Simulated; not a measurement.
# HfN/ZnO/ZrN, plane by plane

A film of ZnO between HfN and ZrN, with empty space beyond the electrodes. The atoms were relaxed with PBE.

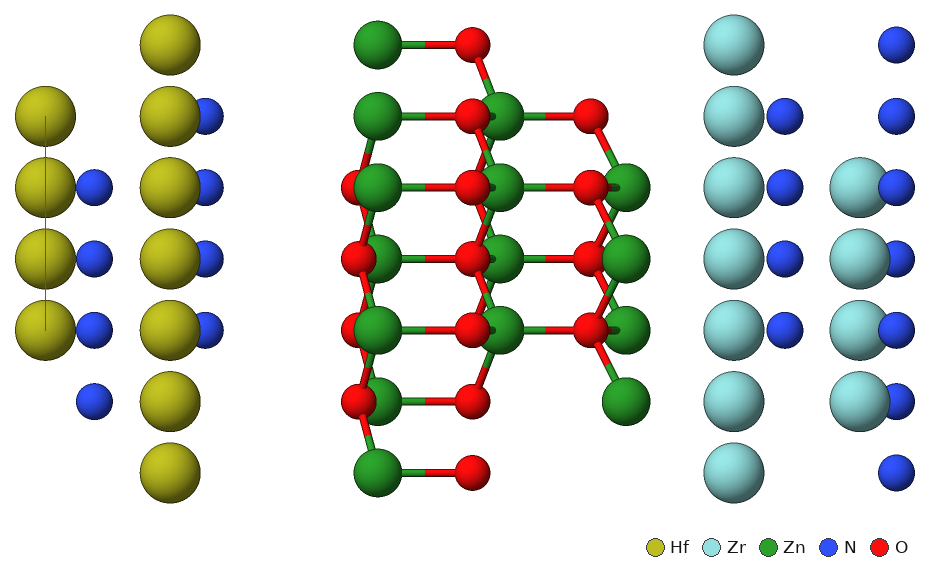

ZnO has the zinc-blende structure here. Left to right the picture shows four planes of HfN, six planes that each hold Zn or O, and four planes of ZrN. From its first to its last plane the ZnO film measures 6.00 Å. Next to it the electrodes' nearest planes stand 3.45 Å away on the left and 2.42 Å on the right. To share one net in the plane, the materials are stretched (+) or compressed (−) along the interface: ZnO by −2.2 % and ZrN by −1.5 %.

| plane | atoms | distance to the next (Å) |
| --- | --- | --- |
| 1 | 1 Hf | 1.10 |
| 2 | 1 N | 1.70 |
| 3 | 1 Hf | 0.79 |
| 4 | 1 N | 3.45 |
| 5 | 1 O | 0.43 |
| 6 | 1 Zn | 2.13 |
| 7 | 1 O | 0.62 |
| 8 | 1 Zn | 2.04 |
| 9 | 1 O | 0.79 |
| 10 | 1 Zn | 2.42 |
| 11 | 1 Zr | 1.15 |
| 12 | 1 N | 1.69 |
| 13 | 1 Zr | 0.82 |
| 14 | 1 N |  |

The run (relaxation of atoms, PBE, Hf2Zr2Zn3N4O3, 14 atoms, k-mesh 8×8×1, cutoff 420 eV) took 1.7 min on 4 threads of Arm Neoverse V1, shared host.
